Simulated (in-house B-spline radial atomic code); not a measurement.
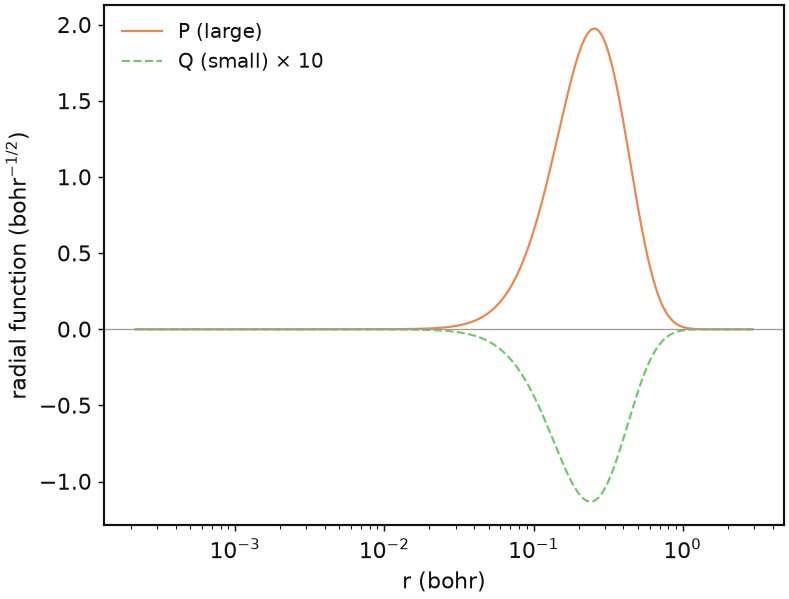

System: the neptunium ion Np⁴⁴⁺, configuration [Kr] 4d9 4f3 6s1 (open shells shared over both j by 2j + 1). Computed with an in-house B-spline radial code: Dirac-Hartree-Fock, average of configuration, Fermi nucleus, basis-set limit.

The plot shows the large and small radial components of the 4f7/2 spinor.

**Describe it and give its main numbers.**

The spinor has κ = −4: the large component has l = 3 and 0 radial nodes, the small one has l = 4. The small component carries 0.32 % of the norm; ⟨r⟩ = 0.297 bohr and the eigenvalue is −2172 eV.

The calculation behind this took 0.66 s on one thread (processor not recorded).
